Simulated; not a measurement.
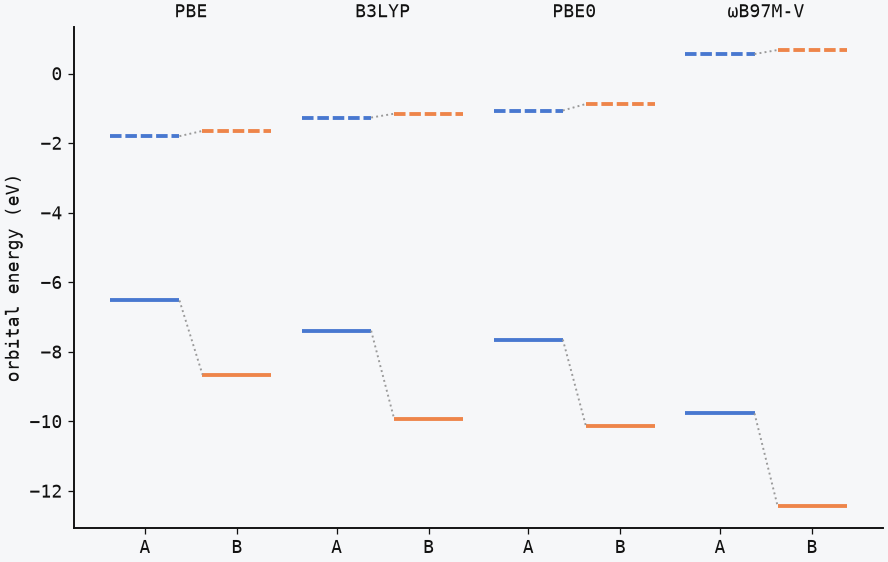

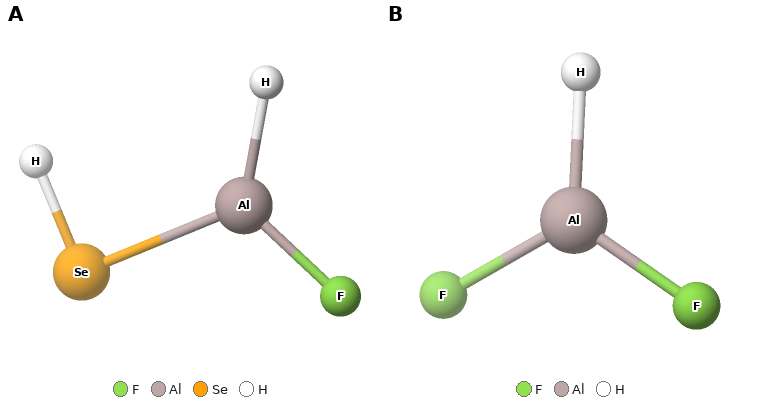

One change: A, AlH₂SeF (SMILES [F][AlH][SeH]), becomes B, AlHF₂ (SMILES [F][AlH][F]). SeH on Al is replaced by F. HOMO (solid) and LUMO (dashed) computed in def2-TZVPP at PBE0-D4/def2-TZVP geometries, both minima by their frequencies, gas phase. Empty levels above zero depend strongly on the basis.

**What does the change do to HOMO and LUMO?**

PBE: the HOMO falls by 2.13 eV, the LUMO rises by 0.15 eV, and the separation goes from 4.72 to 7.00 eV. B3LYP: the HOMO falls by 2.53 eV, the LUMO rises by 0.11 eV, and the separation goes from 6.13 to 8.77 eV. PBE0: the HOMO falls by 2.48 eV, the LUMO rises by 0.19 eV, and the separation goes from 6.58 to 9.25 eV. ωB97M-V: the HOMO falls by 2.65 eV, the LUMO rises by 0.12 eV, and the separation goes from 10.33 to 13.10 eV.

**Do the functionals agree on the effect?**

They agree on the direction for both levels; the HOMO shift lies between −2.65 and −2.13 eV and the LUMO shift between 0.11 and 0.19 eV, while the separations themselves differ by up to 6.1 eV between functionals.
